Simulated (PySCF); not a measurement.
## Electronic structure of C$_{4}$H$_{10}$Cl$_{2}$OSi (SMILES CO[C@H](CCl)[SiH2]CCl) in real space

```yaml
atoms:
  - { symbol: C, position_ang: [2.2628, 1.4551, -0.0927] }
  - { symbol: O, position_ang: [1.2085, 0.7930, -0.7502] }
  - { symbol: C, position_ang: [0.3525, 0.0410, 0.0898] }
  - { symbol: C, position_ang: [1.0301, -1.2443, 0.5575] }
  - { symbol: Cl, position_ang: [-0.1947, -2.3552, 1.1898] }
  - { symbol: Si, position_ang: [-1.1954, -0.2865, -1.0005] }
  - { symbol: C, position_ang: [-2.7651, -0.2771, 0.0946] }
  - { symbol: Cl, position_ang: [-2.8817, 1.3197, 0.8830] }
  - { symbol: H, position_ang: [1.8894, 2.0514, 0.7478] }
  - { symbol: H, position_ang: [2.7177, 2.1143, -0.8298] }
  - { symbol: H, position_ang: [3.0186, 0.7535, 0.2767] }
  - { symbol: H, position_ang: [0.0872, 0.6408, 0.9735] }
  - { symbol: H, position_ang: [1.7555, -1.0797, 1.3557] }
  - { symbol: H, position_ang: [1.5129, -1.7352, -0.2881] }
  - { symbol: H, position_ang: [-1.2748, 0.8211, -1.9476] }
  - { symbol: H, position_ang: [-1.0994, -1.5874, -1.6659] }
  - { symbol: H, position_ang: [-3.6694, -0.3996, -0.4944] }
  - { symbol: H, position_ang: [-2.7636, -1.0186, 0.8891] }
```

Geometry: GFN2-xTB.

These are results of PBE0/pcSseg-1, SCF density, gas phase, non-relativistic in PySCF, not measurements.

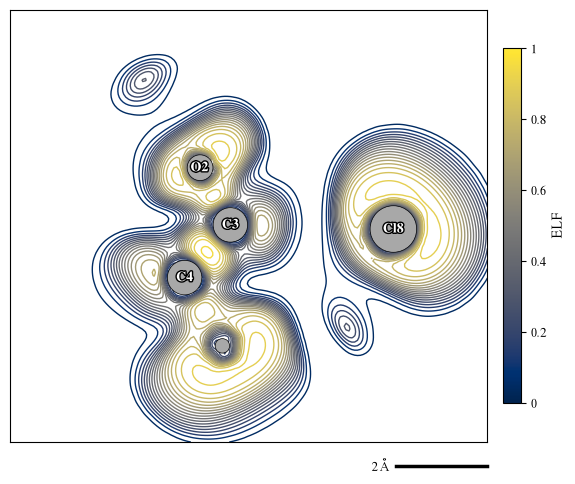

Figure 1. ELF on the plane of atoms O2, C3 and C4. Grey discs cover the atomic cores.

**What does the map show?**

Atoms in the plane: O, C and Cl.
C–O (1.42 Å): the ELF peaks at about 0.90 between the atoms; a polar covalent bond.
C–C (1.53 Å): the ELF peaks at about 0.95 between the atoms, as expected for localised, covalent bonding.
The ELF also peaks beside Cl5, Cl8 and O2, away from the bonds: lone-pair regions.

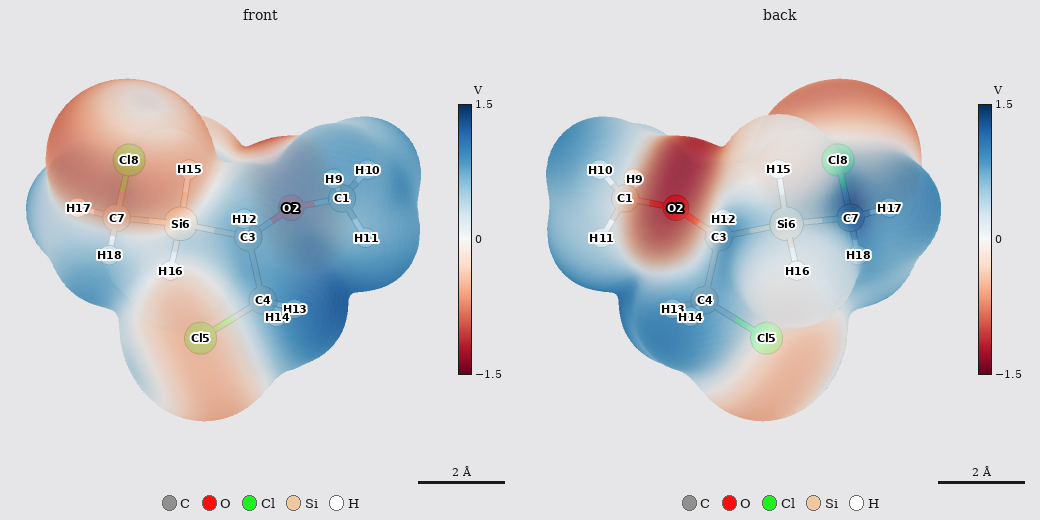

Figure 2. The molecular electrostatic potential painted on the density surface at 0.002 e/bohr³, seen from the front and from behind; red is negative and blue positive.

**Describe the electrostatic potential map.**

The most negative region (about −1.2 V) lies over O2, the most positive (about +1.2 V) over Si6 and H13. Cl5 shows a σ-hole: about +0.4 V at the tip opposite its bond, against about −0.3 V on its flanks. O2 is a likely acceptor of a hydrogen bond.

Timing: the PBE0/pcSseg-1 NMR shielding run behind this (18 atoms in its input) took 52 s (wall time) on one thread of Arm Neoverse V1, with a peak memory of 0.93 GiB. The host was shared, so the time is rough.
